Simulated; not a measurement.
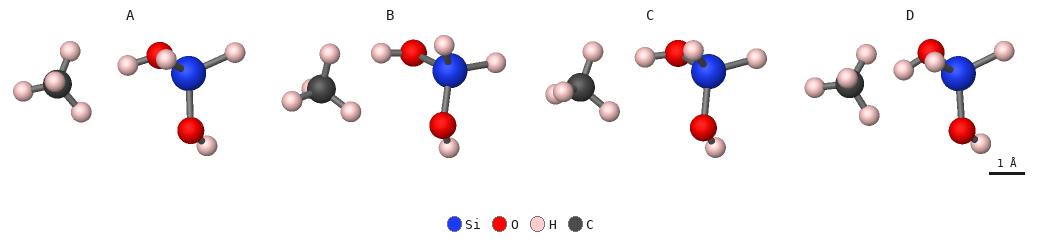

4 geometries from one relaxation of CH8O2Si, in shuffled order. The picture is a ball-and-stick view, seen at a tilt.

The run was meant to prepare an end point of a later path (reaction) calculation, from a guessed geometry; whether the relaxed structure still is that end point isn't judged here.

Computed with UKS r2SCAN/6-31G*. Settings: collinear spin; force threshold 0.03 eV/Å; at most 50 steps.

**Order the frames from highest to lowest energy.**

D, A, C, B. They are steps 0, 4, 13, 25, at +22.8 kJ/mol, +3.48 kJ/mol, +1.82 kJ/mol relative to the last. An H atom moves most after the best rigid fit: 1.32 Å. By element the largest moves are H 1.32 Å, Si 0.39 Å, O 0.29 Å, C 0.28 Å. Near-neighbour distances that change, for instance: O–Si 1.722 → 1.657 Å, C–H 1.082 → 1.096 Å, H–Si 1.473 → 1.485 Å. Bond angles that change, for instance: Si–O–H 112.3° → 114.9°. Among other motions, groups turn about O–Si by about 20°. Over 22 accepted moves (25 points after the start) the energy falls by 22.8 kJ/mol. The largest force component goes from 1.2 to 0.014 eV/Å. The line search rejected the trial steps at points 8, 17, 19 of the run, counted from 0.

Timing: the r2SCAN/6-31G* relaxation behind this (12 atoms in its input) took 1.9 min of wall time on 2 threads of Arm Neoverse V1, with a peak memory of 0.2 GiB. Launch command: `dft run input.yaml --threads 2 --pin off --max-ram 3072MiB --backend cpu --events-out ev --progress --plain --runs-dir out`. The host was shared with other jobs. The program was a development build.
